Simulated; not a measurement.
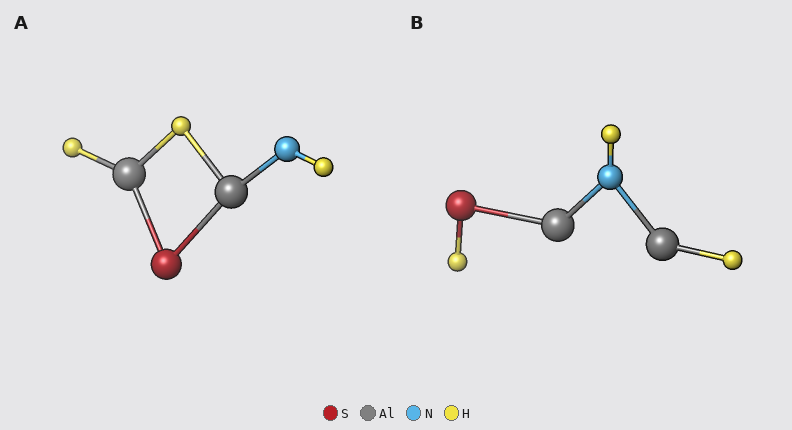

2 stationary structures of one formula. Geometries: PBE0-D4/def2-TZVP. Electronic energies: r2SCAN-D4/def2-TZVPP, without zero-point energy. No frequency run is at hand to confirm each as a minimum. Each is one conformer, not always the lowest.

Question: Rank them by energy, lowest first.

Answer: B is lowest (Cs); A lies 0.955 eV above it (Cs).

Give E(B) − E(A) in eV at these levels too: B3LYP-D4/def2-TZVPP; PBE0-D4/def2-TZVPP; PBE-D4/def2-TZVPP; ωB97M-V/def2-TZVPP; PBE0-D4/def2-TZVP; RHF-CCSD(T) (frozen core)/def2-TZVPP; r2SCAN-D4/def2-TZVPP.

| level | E(B) − E(A) (eV) |
| --- | --- |
| B3LYP-D4/def2-TZVPP | −1.005 |
| PBE0-D4/def2-TZVPP | −1.081 |
| PBE-D4/def2-TZVPP | −0.954 |
| ωB97M-V/def2-TZVPP | −1.028 |
| PBE0-D4/def2-TZVP | −1.077 |
| RHF-CCSD(T) (frozen core)/def2-TZVPP | −1.000 |
| r2SCAN-D4/def2-TZVPP | −0.955 |

Cost: 14 timed runs behind this (inputs of 7 atoms) needed 2.7 to 52 s of wall time each (median 6.3 s), on 2 threads of Arm Neoverse V1. The hosts were shared with other jobs. The program was a development build.
